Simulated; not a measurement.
# CHOSi (SMILES O=C=[SiH]) (doublet): what the fields show

```xyz
4

C    -0.5888    1.0969    3.2810
O    -0.7013    2.2063    3.0093
Si   -0.2931   -0.6226    3.8921
H    -1.0989   -1.0292    2.6575
```

Geometry: PBE0-D3(BJ)/def2-SVP.

These are results of an electronic-structure code, isolated molecule in a Gaussian basis; Kohn-Sham density functional theory, functional PBE0, not measurements.

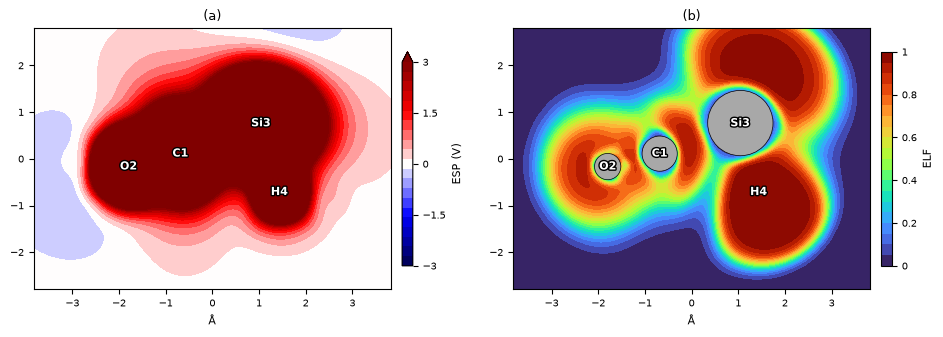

Figure 1. (a) molecular electrostatic potential; (b) electron localisation function on the molecular plane. Grey discs cover the atomic cores in the ELF map.

Question: Describe what can be read from this map.

Answer: The section cuts through C, O, Si and H sites. C–O (1.15 Å): the ELF peaks at about 0.85 between the atoms; a short, multiple covalent bond. C–Si (1.85 Å): the ELF peaks at about 0.95 between the atoms; a shared electron pair. Si–H (1.53 Å): the ELF climbs to about 1 towards the hydrogen, as it does in any bond to H. The ELF also peaks beside O2 and Si3, away from the bonds: non-bonding electrons, paired or unpaired. In this plane, outside the dense part of the molecule, the potential is most negative (−0.4 V) near O2.

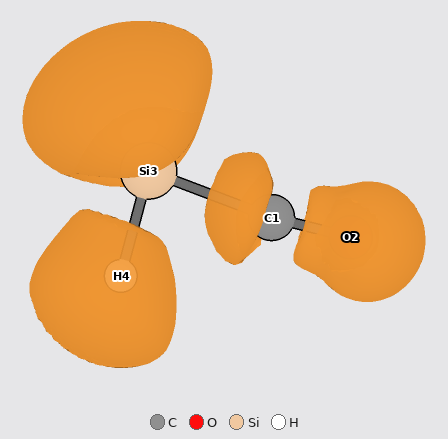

Figure 2. Isosurface of the ELF at 0.75 (orange), seen at a tilt. Core shells and regions of very low density are left out.

Question: Where are the electrons localised?

Answer: At this value the surface marks out one region between bonded C–Si atoms (shared pairs), one region around a hydrogen nucleus, one region on O in which the atom's valence shell and bonds are merged and one lobe on Si, pointing away from the bonds (non-bonding electrons).

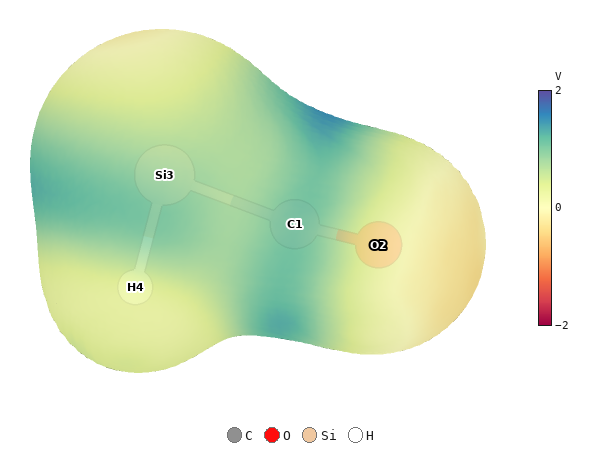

Figure 3. The molecular electrostatic potential painted on the density surface at 0.004 e/bohr³, seen across its widest extent; the colour scale runs from red (negative) to blue (positive).

Question: Where is the surface potential most negative and most positive?

Answer: The most negative region (about −0.3 V, or −7 kcal/mol for a unit charge) lies over O2, the most positive (about +1.5 V, or +35 kcal/mol for a unit charge) over C1.

The run behind this (4 atoms in its input) took 4.8 s of wall time on one thread of Arm Neoverse V1. The command was `dft run input.yaml --threads 1 --pin off --max-ram 2610MiB --events-out events.jsonl --progress --plain --runs-dir runs`. The host was shared, and the program was a development build.
